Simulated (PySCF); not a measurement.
**BrF (charge −1, doublet): density, localisation and related maps**

```tsv
atom	x (Å)	y (Å)	z (Å)
Br	0.0000	0.0000	-0.4496
F	0.0000	0.0000	1.8674
```

Computed with PBE0/aug-pcseg-1, non-relativistic, at a bond length of 2.317 Å (PySCF 2.14.0).

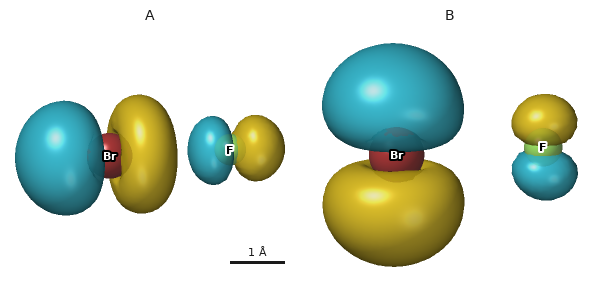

Figure 1. Two frontier α-spin orbitals, each drawn at the value that holds 80 % of its norm (yellow and cyan are the two phases), in no order; of a degenerate pair one member is drawn.

Label each orbital by symmetry, say whether it is occupied, and order them by energy.

Answer. Orbital B: π, occupied in this spin, −2.38 eV; mainly on Br (90 %).
Orbital A: σ, occupied in this spin, −1.83 eV; mainly on Br (80 %).

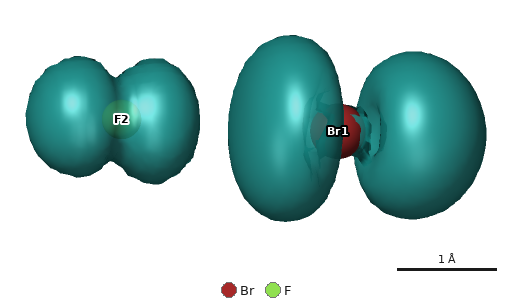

Figure 2. Isosurface of the spin density (α minus β) at +0.04 e/Å³ (teal), seen from one side.

Describe the spin distribution.

Answer. The unpaired spin (1 electron) lies mostly on Br1 (about 0.6) and F2 (about 0.4), in electrons by Hirshfeld's partition.

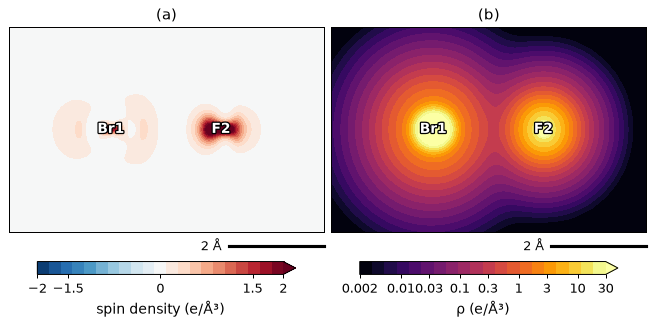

Figure 3. (a) spin density (α minus β); (b) total electron density on a plane that holds the molecular axis.

What does the map show?

Answer.
- The section cuts through Br and F sites.
- Br–F (2.32 Å): the density is about 0.38 e/Å³ at the midpoint.
